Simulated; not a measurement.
**Single-point calculation, with input and output: WHS$_{2}$ (part 1 of 2)**

The run: single-point calculation of WHS$_{2}$ (slab, 4 atoms in the cell). Method and program: DFT PBE+D3(BJ), scalar-relativistic, plane waves, PAW, PAW set soft_1, spin-polarised.

Figures and captions count atoms from 1; the log counts them from 0 in places.

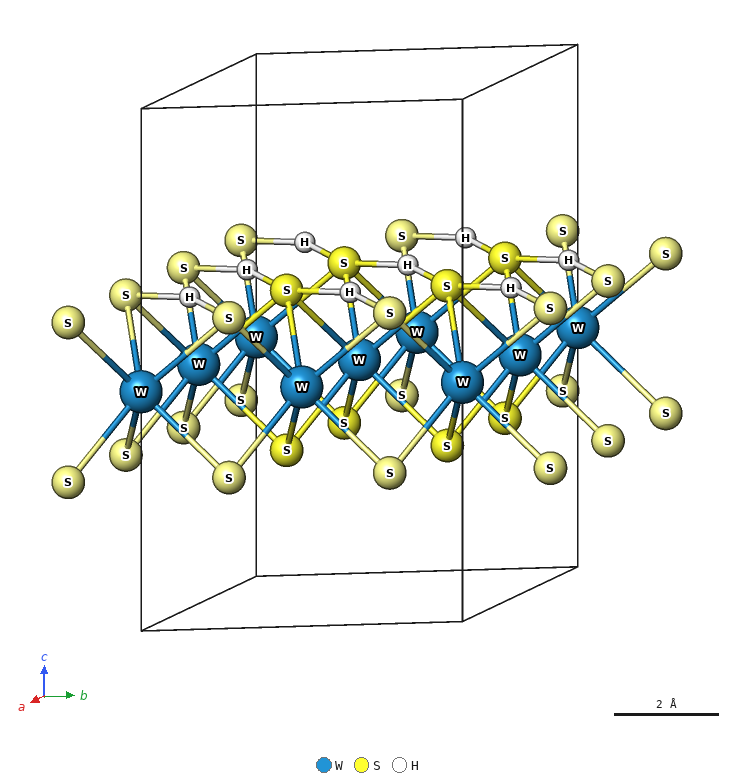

The input geometry (ball-and-stick view of the 2 × 2 repeat of the cell, with the vacuum cut short, seen slightly off an axis; neighbours outside the cell are drawn fainter). An atom can appear more than once, as a periodic image.

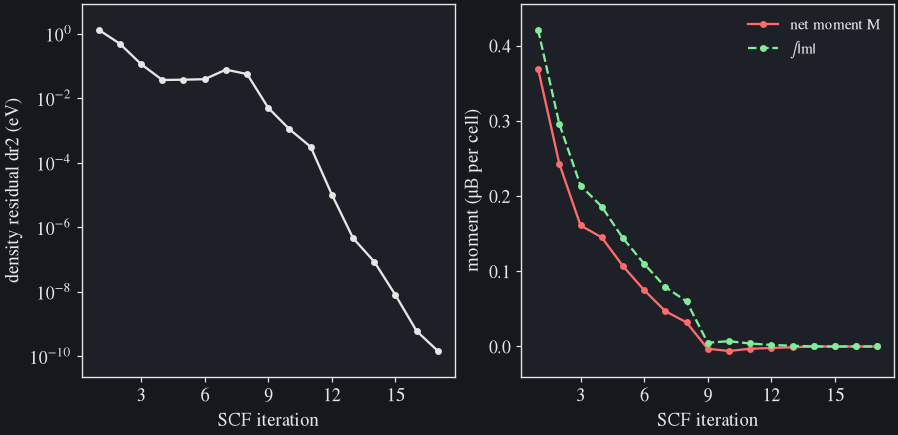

Convergence of the self-consistent field: density residual dr2 and magnetic moment against the SCF iteration. The residual falls almost steadily, with no more than small rises. The net moment goes from 0.4 to 0.0 μB per cell, and ∫|m| falls to zero.

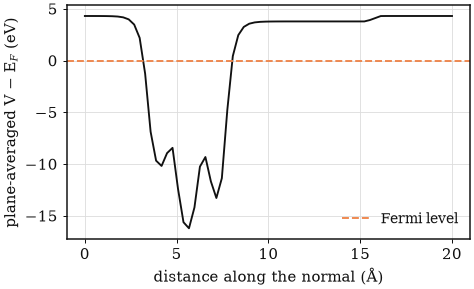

Plane average of the electrostatic potential energy of an electron across the cell, from the Fermi level. The vacuum level lies 3.78 eV above the Fermi level on the upper side and 4.31 eV on the lower.

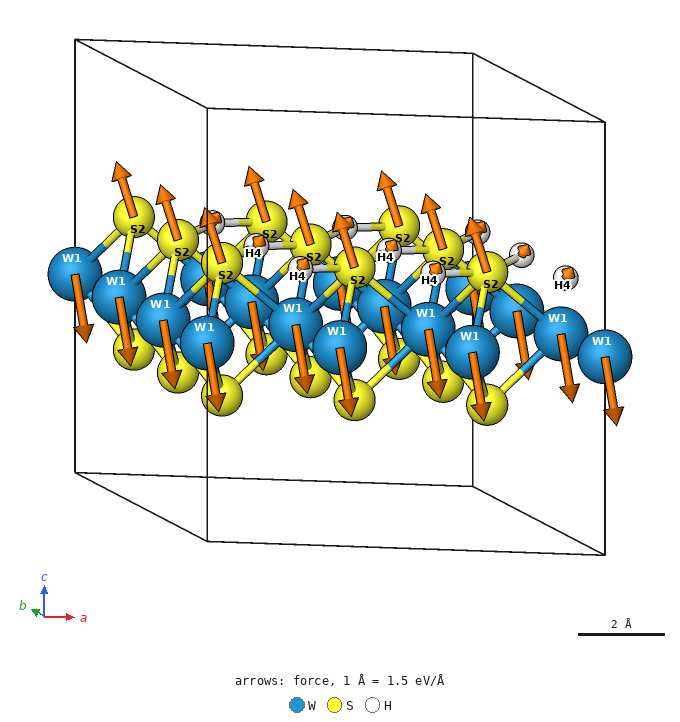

Forces on the atoms as orange arrows (ball-and-stick view of the 3 × 3 repeat of the cell, with the vacuum cut short, seen slightly off an axis; atoms are numbered from 1 in the order of the input); the smallest are left out. The largest act on W1 (2.48 eV/Å); S2 (2.08 eV/Å). The geometry is not a stationary point of this energy.

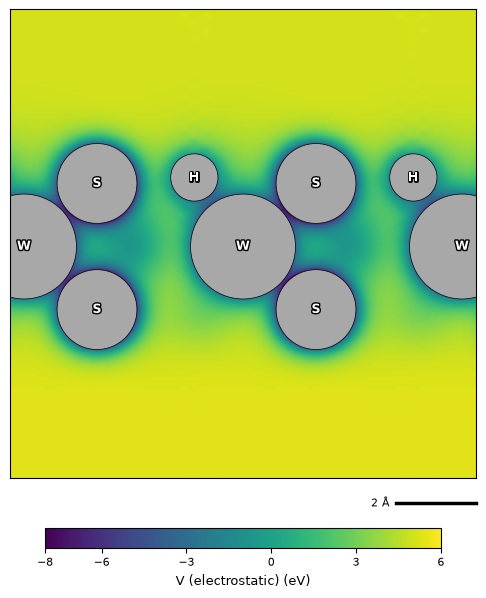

Electrostatic potential energy of an electron on the (110) plane of the calculation cell, a cut from vacuum to vacuum. Grey discs, where drawn, cover atomic cores. The section cuts through W, S and H sites. Core electrons are frozen (PAW), so the fields are smoothed inside the atomic spheres.

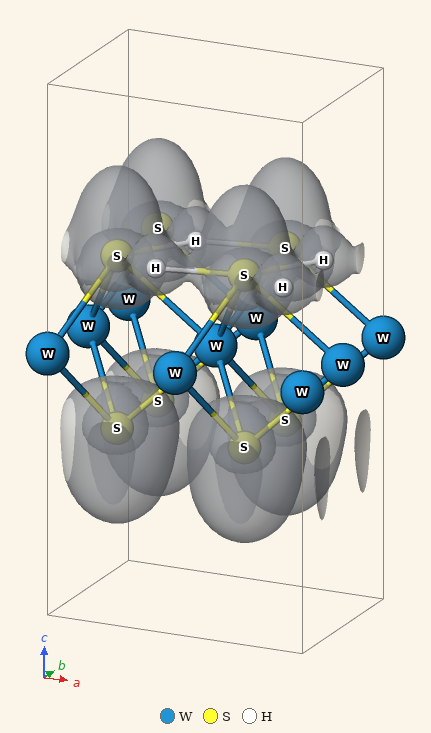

Isosurface of the ELF at 0.7 (grey), seen slightly off an axis. Core shells and regions of very low density are left out. Sticks mark near contacts. Values along the shortest contacts: S–H (1.62 Å): the ELF climbs to about 1 towards the hydrogen, as it does in any bond to H. W–S (2.41 Å): the ELF is about 0.50 at the midpoint.

The input and output of the run follow.

**Input file**
```yaml
crystal:
  lattice:
    - [3.1595986028, 0.0, 0.0]
    - [-1.5797993014, 2.7362926558, 0.0]
    - [0.0, 0.0, 20.151882981]
  atoms:
    - { symbol: W, position: [0.0, 0.0, 0.2766958053] }
    - { symbol: S, position: [0.3333333333, 0.6666666667, 0.3548989932] }
    - { symbol: S, position: [0.3333333333, 0.6666666667, 0.1984926175] }
    - { symbol: H, position: [0.7777777778, 0.2222222222, 0.3623424664], spin: 1.0 }
basis:
  ecutwfc: 420
kpoints:
  mp_grid: { grid: [9, 9, 1] }
hamiltonian:
  xc: pbe
  pseudopotentials: { kind: paw, paw: { folder: soft_1 } }
  dispersion: d3bj
scf:
  occupations: { method: gaussian, width: 0.05 }
output:
  forces: true
  eigenvalues: true
  populations: true
  write_density: true
  write_potential: true
  elf: true
  volumetric_format: npy
magnetization:
  spin_polarized: true
efield:
  axis: 3
  dipole_correction: true
  ramp_width: 0.04
```

Run as:
```bash
dft run input.yaml --threads 1 --pin off --max-ram 3072MiB --backend cpu --events-out ev --progress --plain --runs-dir out
```

**Output**
```
Engine: dft, x86_64-unknown-linux-gnu
Pseudopotentials: kind: paw
Pseudopotential: W, paw, valence charge 14, recommended cutoff 420 eV (normal), [file]
Pseudopotential: S, paw, valence charge 6, recommended cutoff 420 eV (normal), [file]
Pseudopotential: H, paw, valence charge 1, recommended cutoff 420 eV (normal), [file]
Functional definition: PBE
  parameter kappa = 0.804
  parameter beta = 0.06672455060314922
  exchange = pbe_x(kappa = kappa, mu = beta*pi^2/3)
  correlation = pbe_c(beta = beta)
Crystal: 4 atoms, lattice volume = 174.225 Å³
Basis set: ecut = 420 eV, 3367 PW (Γ), exchange–correlation on 48×48×270 points (8 copies of the dense FFT grid, shifted against one another)
Bands: 18, of which v1, the nominal top of the filled ones, is band 14 counted from 1 (13 counted from 0)
Symmetry: 2 space group operations
k-points: 25 of 81 (time reversal used)
Non-local potential: W, projectors of the file, l = 0: 3, l = 1: 2, l = 2: 2, l = 3: 1
Non-local potential: S, projectors of the file, l = 0: 2, l = 1: 2, l = 2: 1
Non-local potential: H, projectors of the file, l = 0: 2, l = 1: 1
PAW form: soft (Blöchl's): semilocal exchange-correlation on the pseudo side does not see the compensation charge
PAW one-centre angular grid: W, 590 points (default); XC on 64 Gauss nodes
PAW one-centre angular grid: S, 110 points (default); XC on 64 Gauss nodes
PAW one-centre angular grid: H, 110 points (default); XC on 64 Gauss nodes
Initial density: superposition of atomic densities (neutral atoms: chi_scale 0, normalization atom)
Starting moments: Σ|m| = 1 μB on 1 of 4 sites
Initial wavefunctions: pseudopotential atomic-orbital guess
Functional: x = pbe(κ = 0.804, μ = 0.2195149727645171), c = pbe(β = 0.06672455060314922)
```

Run time: the PBE+D3(BJ) single point behind this (4 atoms in its input) took 18 s of wall time on one thread of Intel Xeon 6975P-C (Granite Rapids), with a peak memory of 0.51 GiB. The host was shared with other jobs. The program was a development build.
